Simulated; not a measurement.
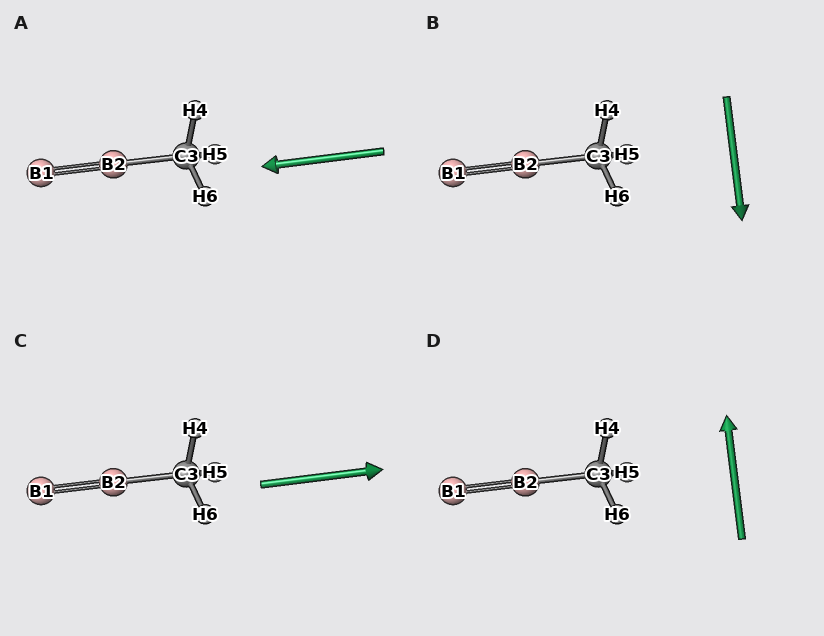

The same molecule four times, each with an arrow. State: neutral, doublet. The geometry was computed by an optimisation with PBE0-D4/def2-TZVP. No frequency run is at hand to confirm it as a minimum. Method: UKS PBE0-D4/def2-TZVP.

Which arrow points along the dipole moment, from the negative to the positive end?

C. The dipole moment is 1.77 D; it points from the side of B1 to the side of H4, H5, H6 (the outermost atoms at the two ends).

The determinant isn't a pure spin state (⟨S²⟩ up to 1.76).

Cost: the PBE0-D4/def2-TZVP relaxation behind this (6 atoms in its input) took 2.8 min (wall time) on 2 threads of Arm Neoverse V2. The host was shared, and the program was a development build.
